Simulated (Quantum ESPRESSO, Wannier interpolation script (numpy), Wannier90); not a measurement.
# Turning the moments of 1T MoBrI monolayer, part 2 of 2

Aim: see how the Hall vector of 1T MoBrI monolayer follows the direction of the moments.

Quantum ESPRESSO and Wannier90; PBE, plane waves, spinors with spin–orbit coupling; Wannier interpolation.

So far. Step 3 (Relaxation): Over 11 geometries the lattice constant goes from 3.861 to 3.872 Å and the thickness between the outer atoms from 3.16 to 3.15 Å; the total force ends at 0.012 eV/Å. Step 4 (Self-consistent run, Quantum ESPRESSO): The run ends ferromagnetic, in the typed pattern.

## Step 8: Berry-phase sums

Level of this step: Wannier interpolation of PBE plane-wave DFT on spinors with spin-orbit coupling, PseudoDojo norm-conserving fully relativistic potentials; rigid bands, intrinsic parts; majority spin along the axis (Wannier interpolation script (numpy)).

Now the model is summed over the zone. Several meshes show the convergence; the finer ones use the symmetry of the state to skip equivalent points.

A script takes Wannier90's subspace and gauge as they are, with no iterations of its own, and reads the exact spin matrices. Pairs of states closer than 0.02 eV are damped in the spin and orbital sums (the key broadening serves the optics alone). Meshes are rounded to multiples of the Wannier mesh, and the results are averaged over the point group, which imposes its zeros and equalities. The cell holds 16.3 Å along the normal, vacuum included. Logs give S/cm of that cell; tables and results give the sheet's conductance, and components with a current or field along the normal have no meaning. The axis is that of the majority spin, which the programs print as a positive magnetization.

The input, berry.in:

```
seed = w
model = wannier90
reduce_mesh = true
fermi_energy = 1.33744
temperature = 100
threads = 4
electrons = 20
moments = -0.000 -0.000 1.555  0.000 -0.000 0.021  0.000 -0.000 0.001
meshes = 48 48 1  104 104 1  156 156 1
outer_window = -15.77 17.79
frozen_window = -15.77 4.34
broadening = 0.05
plane = -0.5 -0.5 -0.0  1 0 0  0 1 0
plane_points = 61
node_window = 0.2
node_mesh = 14
```

On the command line:

```console
$ python berry.py berry.in
```

The log of the run:

```text
Wannier interpolation of Berry-phase quantities

 bands 94, functions 28, k-points 16 (4 4 1), neighbours 8
 states in the outer window: 80 to 93; frozen: 26 to 28
 subspace: Omega_I = 38.7022 A^2 [...]; least singular value of the projections 1.85e-01; [...]; share on the trial orbitals 0.9279
 total spread 51.6957 A^2
   n      centre (A)                     spread (A^2)
   1    0.0000    0.0000    7.4890     4.7902
   2    0.0000    0.0000    7.1758     3.7057
   3    0.0000    0.0000    8.1514     1.4084
   4    0.0000    0.0000    8.1673     1.6569
   5    0.0000    0.0073    8.1574     1.4830
   6    0.0000    0.0104    8.1422     1.6755
[...]
sums are averaged over 6 operations of the point group (3 with time reversal)
 Fermi level of the model for 20 electrons at 100 K: 1.3522 eV (+15 meV from the typed one)
 model ready after 2 s

 anomalous Hall conductivity at the Fermi level (S/cm)
   mesh            T = 0: yz          zx          xy    |  T: yz          zx          xy       seconds   points summed
   48   48    1          0.0         0.0       -25.0  |         0.0         0.0       -24.7       2.4      2304
  104  104    1          0.0         0.0       -25.1  |         0.0         0.0       -24.5       2.0      2016
  156  156    1          0.0         0.0       -24.3  |         0.0         0.0       -24.4       3.4      4384
 mesh 48 48 1: spin Hall z:xy x:yz y:zx     -14.2      -0.6      -1.9; orbital    -397.0     -76.1     504.4; Nernst   0.000   0.000   0.107
 mesh 104 104 1: spin Hall z:xy x:yz y:zx     -14.1      -0.6      -1.9; orbital    -395.2     -76.1     503.3; Nernst   0.000   0.000   0.112
 mesh 156 156 1: spin Hall z:xy x:yz y:zx     -14.0      -0.6      -1.9; orbital    -395.7     -76.1     505.0; Nernst   0.000   0.000   0.111
 largest part removed by the averaging on the shifted mesh 48 48 1 (noise of model and mesh): ahc 0, shc 0, ohc 1

 at the Fermi level, T = 100 K: states below 20.000, density of states 1.035 /eV a cell
 anomalous Nernst conductivity yz zx xy (A/(m K)):     0.000     0.000     0.111
 plasma energies xx yy zz (eV):    1.514    1.514    0.000
 spin moment of the model (muB):    0.000    0.000    1.994
 orbital moment about the atoms (muB):   0.0000   0.0000   0.0296
 spin Hall conductivity ((hbar/e) S/cm); rows current, columns field
   x       -10.2        0.0        0.0
             0.0       10.2       -0.6
             0.0        1.9        0.0
   y         0.0       10.2        0.6
            10.2        0.0        0.0
            -1.9        0.0        0.0
   z         0.0      -14.0        0.0
            14.0        0.0        0.0
             0.0        0.0        0.0
 orbital (atom-centred) Hall conductivity ((hbar/e) S/cm); rows current, columns field
   x      -101.0        0.0        0.0
             0.0      101.0      -76.1
             0.0     -505.0        0.0
   y         0.0      101.0       76.1
           101.0        0.0        0.0
           505.0        0.0        0.0
   z         0.0     -395.7        0.0
           395.7        0.0        0.0
             0.0        0.0        0.0
 Berry curvature dipole D_ab:   0.0000  -0.0004   0.0000   0.0004   0.0000   0.0000   0.0000   0.0000   0.0000

[...]
curvature map on 61 x 61 points: largest |Omega| x y z (A^2)        1.7        1.7       21.0

 touching points of neighbouring bands within 0.2 eV: 0 found (0 s; the search isn't exhaustive)
    k (fractional)              lower band  E-EF (eV)  Chern number

 done after 13 s
```

Elapsed: 14 s, on 4 threads of Arm Neoverse N1, shared host; peak memory 0.14 GiB; 37 s of CPU time.

The model follows the run's bands within 1.5 eV of the Fermi energy to 24 meV r.m.s. and 110 meV at worst, inside the 50 and 400 meV that were set as limits.

On the meshes from coarse to fine the Hall conductance at 100 K reads -0.104, -0.103 and -0.103 e²/h. The value is small.

On the meshes from coarse to fine the spin Hall component z:xy at 100 K reads -0.060, -0.059 and -0.059 (hbar/e) e²/h. The value is small.

T = 100 K, mesh [156, 156, 1]. Table of anomalous Hall conductivity, xy by shift of the Fermi energy, zero at the neutral filling:

```csv
shift of the Fermi energy (eV),"anomalous Hall conductivity, xy (e²/h)"
-1.4,-0.350
-1.2,0.0900
-1.0,0.034
-0.8,0.796
-0.6,0.181
-0.4,0.005
-0.2,0.533
0.0,-0.102
0.2,-0.173
0.4,-0.007
0.6,-0.755
0.8,-1.46
1.0,-0.593
1.2,0.342
1.4,0.765
```

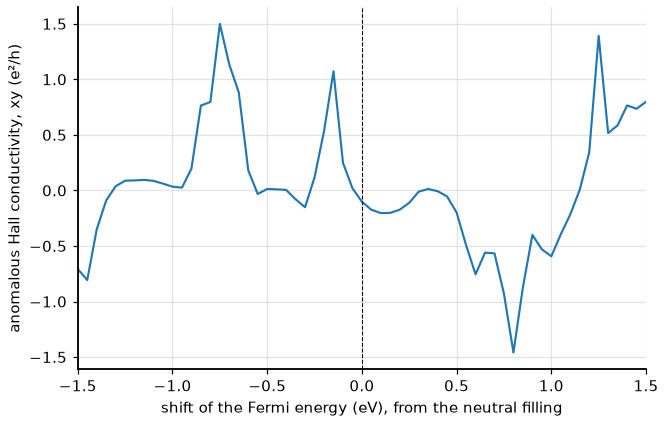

Anomalous Hall conductivity, xy against shift of the Fermi energy.

T = 100 K, mesh [156, 156, 1]. Table of spin Hall conductivity, z:xy by shift of the Fermi energy, zero at the neutral filling:

| shift of the Fermi energy (eV) | spin Hall conductivity, z:xy ((hbar/e) e²/h) |
| --- | --- |
| -1.50 | 0.322 |
| -1.25 | -0.046 |
| -1.00 | -0.02 |
| -0.75 | -0.906 |
| -0.50 | 0.034 |
| -0.25 | 0.042 |
| 0.00 | -0.0590 |
| 0.25 | -0.072 |
| 0.50 | -0.12 |
| 0.75 | -0.528 |
| 1.00 | 0.272 |
| 1.25 | -0.591 |
| 1.50 | 0.206 |

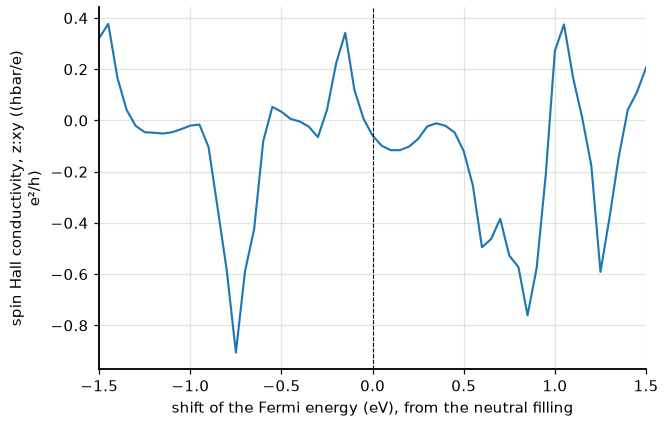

Spin Hall conductivity, z:xy against shift of the Fermi energy.

## Step 9: The state with spin–orbit coupling, Quantum ESPRESSO

The moments are set along another axis, and the chain is run anew.

Starting order: parallel moments, majority spin along (1.00, 0.00, 0.00).

The input, scf.in:

```
&control
  calculation = 'scf', prefix = 'w', outdir = './tmp', pseudo_dir = './pseudo'
/
&system
  ibrav = 0, nat = 3, ntyp = 3
  ecutwfc = 68
  occupations = 'smearing', smearing = 'fd', degauss = 0.003675
  nbnd = 39
  noncolin = .true., lspinorb = .true.
  starting_magnetization(1) = 0.214, angle1(1) = 90.0000, angle2(1) = 0.0000
/
&electrons
  conv_thr = 1e-09, mixing_beta = 0.4, mixing_mode = 'plain', electron_maxstep = 100
/
CELL_PARAMETERS angstrom
 3.87219146 0.00000000 0.00000000
 -1.93609573 3.35341617 0.00000000
 0.00000000 0.00000000 16.26000000
ATOMIC_SPECIES
 Mo 1.0 Mo.upf
 Br 1.0 Br.upf
 I 1.0 I.upf
ATOMIC_POSITIONS crystal
 Mo 0.00000000 0.00000000 0.50303527
 Br 0.33333333 0.66666667 0.59539228
 I 0.66666667 0.33333333 0.40157246
K_POINTS automatic
 6 6 1 0 0 0
```

On the command line:

```console
$ OMP_NUM_THREADS=1 mpirun -n 4 pw.x -nk 4 -in scf.in > scf.out
```

The log of the run:

```text
[excerpt: banner, timings and solver notes left out]
[banner, memory and clock lines left out]
     bravais-lattice index     =            0
     lattice parameter (alat)  =       7.3174  a.u.
     unit-cell volume          =    1424.8246 (a.u.)^3
     number of atoms/cell      =            3
     number of atomic types    =            3
     number of electrons       =        28.00
[...]
xc contribution           =     -38.99539414 Ry
     ewald contribution        =     160.48787076 Ry
     total magnetization       =     1.99     0.00    -0.00 Bohr mag/cell
     absolute magnetization    =     2.05 Bohr mag/cell
     convergence has been achieved in  12 iterations
     XML data file, charge density, pseudopotentials, collected wavefunctions
                                        0.00s GPU  (     459 calls)
                                        0.00s GPU  (     459 calls)
[key lines of the parts left out:]
!    total energy              =    -197.88456565 Ry
the Fermi energy is     1.3397 ev
```

Run time: 4.8 min. Hardware: 4 MPI ranks.

This step gave:

| Property | Result |
| --- | --- |
| Fermi energy | 1.340 eV |
| magnetization | 1.99, 0, 0 μB |
| absolute magnetization | 2.05 μB |

The run ends ferromagnetic, in the typed pattern.

## Step 10: Wannier90

Wannier90 is run for this member, with no localisation steps.

The input, w.win:

```
num_wann = 28
num_bands = 94
exclude_bands = 1-8
dis_win_max = 17.79
dis_froz_max = 4.34
dis_num_iter = 100
dis_conv_tol = 1e-7
dis_mix_ratio = 0.8
num_iter = 0
conv_tol = 1e-6
conv_window = 4
num_print_cycles = 50
guiding_centres = true
spinors = true
spn_formatted = true
write_u_matrices = true
begin projections
f=0.000000,0.000000,0.503035:s;d
f=0.333333,0.666667,0.595392:s;p
f=0.666667,0.333333,0.401572:s;p
end projections
begin unit_cell_cart
ang
 3.87219146 0.00000000 0.00000000
 -1.93609573 3.35341617 0.00000000
 0.00000000 0.00000000 16.26000000
end unit_cell_cart
begin atoms_frac
Mo 0.00000000 0.00000000 0.50303527
Br 0.33333333 0.66666667 0.59539228
I 0.66666667 0.33333333 0.40157246
end atoms_frac
mp_grid = 4 4 1
begin kpoints
 0.0000000000 0.0000000000 0.0000000000
 0.0000000000 0.2500000000 0.0000000000
 0.0000000000 0.5000000000 0.0000000000
 ... (the rest of the uniform mesh)
end kpoints
```

On the command line:

```console
$ OMP_NUM_THREADS=1 mpirun -n 4 wannier90.x w > wannier90.out
```

The log of the run:

```text
[excerpt: banners, tables of k-points and intermediate centres left out]
                                    SYSTEM
                                    ------
                              Lattice Vectors (Ang)
                    a_1     3.872191   0.000000   0.000000
                    a_2    -1.936096   3.353416   0.000000
                    a_3     0.000000   0.000000  16.260000
                   Unit Cell Volume:     211.13723  (Ang^3)
                        Reciprocal-Space Vectors (Ang^-1)
                    b_1     1.622643   0.936834  -0.000000
[...]
 All done: wannier90 exiting
```

Wannier90's subspace iteration was stopped at its cap, which is common practice; the check of the interpolation is the first test of the model.

Numbers from this step:

```yaml
gauge_invariant_spread: 38.70 Å²
diagonal_spread: 0.2556 Å²
off_diagonal_spread: 12.81 Å²
total_spread: 51.77 Å²
```

Interpolated by postw90 (geninterp) along a path through the zone, the model misses the run's bands near the Fermi energy by 24 meV r.m.s. (106 meV at most).

## Step 11: Sums over the zone

The same sums are made on Wannier90's model.

The input, berry.in:

```
seed = w
model = wannier90
reduce_mesh = true
fermi_energy = 1.33974
temperature = 100
threads = 4
electrons = 20
moments = 1.553 -0.000 0.000  0.022 0.000 0.000  0.002 0.000 -0.000
meshes = 48 48 1  104 104 1  156 156 1
outer_window = -15.77 17.79
frozen_window = -15.77 4.34
broadening = 0.05
plane = -0.5 -0.5 -0.0  1 0 0  0 1 0
plane_points = 61
node_window = 0.2
node_mesh = 14
filled_bands = 20
```

On the command line:

```console
$ python berry.py berry.in
```

The log of the run:

```text
Wannier interpolation of Berry-phase quantities

 bands 94, functions 28, k-points 16 (4 4 1), neighbours 8
 states in the outer window: 80 to 93; frozen: 26 to 28
 subspace: Omega_I = 38.7028 A^2 [...]; least singular value of the projections 1.85e-01; [...]; share on the trial orbitals 0.9279
 total spread 51.7654 A^2
   n      centre (A)                     spread (A^2)
   1   -0.0452    0.0013    7.3279     4.2770
   2    0.0451    0.0013    7.3279     4.2770
   3   -0.0003    0.0000    8.1594     1.5331
   4    0.0003    0.0000    8.1594     1.5331
   5    0.0003    0.0089    8.1498     1.5795
   6   -0.0003    0.0089    8.1498     1.5795
[...]
sums are averaged over 2 operations of the point group (0 with time reversal)
 Fermi level of the model for 20 electrons at 100 K: 1.3513 eV (+12 meV from the typed one)
 model ready after 3 s

 anomalous Hall conductivity at the Fermi level (S/cm)
   mesh            T = 0: yz          zx          xy    |  T: yz          zx          xy       seconds   points summed
   48   48    1         -2.6         0.0         0.0  |        -2.5         0.0         0.0       1.7      2304
  104  104    1         -2.5         0.0         0.0  |        -2.5         0.0         0.0       4.0      5616
  156  156    1         -2.5         0.0         0.0  |        -2.5         0.0         0.0       8.8     12480
 mesh 48 48 1: spin Hall z:xy x:yz y:zx     -32.2      -1.4       4.6; orbital    -384.2     -75.8     488.9; Nernst   0.001   0.000   0.000
 mesh 104 104 1: spin Hall z:xy x:yz y:zx     -32.4      -1.4       4.6; orbital    -385.4     -75.8     490.8; Nernst   0.001   0.000   0.000
 mesh 156 156 1: spin Hall z:xy x:yz y:zx     -32.4      -1.4       4.6; orbital    -385.5     -75.8     491.5; Nernst   0.001   0.000   0.000
 largest part removed by the averaging on the shifted mesh 48 48 1 (noise of model and mesh): ahc 1, shc 0, ohc 2

 at the Fermi level, T = 100 K: states below 20.000, density of states 1.015 /eV a cell
 anomalous Nernst conductivity yz zx xy (A/(m K)):     0.001     0.000     0.000
 plasma energies xx yy zz (eV):    1.503    1.509    0.000
 spin moment of the model (muB):    1.992    0.000    0.000
 orbital moment about the atoms (muB):   0.0540   0.0000   0.0000
 spin Hall conductivity ((hbar/e) S/cm); rows current, columns field
   x        -0.6        0.0        0.0
             0.0        1.0       -1.4
             0.0        1.8        0.0
   y         0.0       13.0        0.8
            13.5        0.0        0.0
             4.6        0.0        0.0
   z         0.0      -32.4        0.1
            31.7        0.0        0.0
             0.8        0.0        0.0
 orbital (atom-centred) Hall conductivity ((hbar/e) S/cm); rows current, columns field
   x       -85.9        0.0        0.0
             0.0       91.0      -75.8
             0.0     -499.6       -0.1
   y         0.0       92.4       75.9
            89.8        0.0        0.0
           491.5        0.0        0.0
   z         0.0     -385.5        0.1
           381.1        0.0        0.0
            -1.1        0.0        0.0
 Berry curvature dipole D_ab:   0.0000  -0.0005  -0.0007   0.0004   0.0000   0.0000   0.0000   0.0000   0.0000

[...]
curvature map on 61 x 61 points: largest |Omega| x y z (A^2)        1.8        1.7       34.8

 touching points of neighbouring bands within 0.2 eV: 0 found (0 s; the search isn't exhaustive)
    k (fractional)              lower band  E-EF (eV)  Chern number

 hybrid Wannier centres of the lowest 20 bands of the model
   normal  place   least direct gap (eV)   Chern number
   b3      0.0          0.005      not separated

 done after 22 s
```

Elapsed: 23 s, on 4 threads; peak memory 0.15 GiB; 72 s of CPU time.

The model follows the run's bands within 1.5 eV of the Fermi energy to 24 meV r.m.s. and 106 meV at worst, inside the 50 and 400 meV that were set as limits.

The lowest 20 bands of the model come within 5.5 meV of the next, too close against the model's miss for its index to be trusted.

The magnetic point group allows no Hall current in the plane, so the Hall and Nernst sums vanish at every filling.

## Step 12: The runs together

```csv
run,"Hall conductance, xy (e²/h)","miss along the path near the Fermi energy, r.m.s. (eV)"
"spin along (0.00, 0.00, 1.00)",-0.103,0.0244
"spin along (1.00, 0.00, 0.00)",0,0.0238
```

## Step 13: Summary of results

| Item | Value |
| --- | --- |
| Hall conductance, xy, spin along (0.00, 0.00, 1.00) | -0.103 e²/h |
| Hall conductance, xy, spin along (1.00, 0.00, 0.00) | 0 e²/h |

What this shows: The sheet's Hall conductance is -0.103 e²/h with the spin along the normal and 0 e²/h with it in the plane, where the symmetry of this direction forbids it at every filling. The free energy is lowest for spin along (1.00, 0.00, 0.00), by 2.3 meV a cell; on these meshes that difference is a rough guide at best. Only the intrinsic part is computed; wherever there are carriers, scattering adds side-jump and skew parts of either sign. The typed magnetic state was kept; it was not shown to be the lowest, and a real sample may order otherwise. Without a Hubbard U, semilocal functionals describe the d shells of such compounds poorly.

[Logs and program files are shortened in this print: banners, set-up blocks, solver, clock and traceback lines can be left out without a mark of their own.]

[Logs are printed without paths, hosts, clocks, repeated set-up lines and the standing remarks that a program may print on its own settings, such as how far it seeks lower states.]

[Hosts, paths, dates, database ids (printed as entryN), source tags and the programs' standing remarks are cut or masked in the printed files.]

[Where a cell is said to come from a database of computed structures, the database is the Materials Project.]

[Lattice constants of own cells that a recipe calls measured were typed without a cited source.]

[This study's Quantum ESPRESSO runs used version 7.5.]
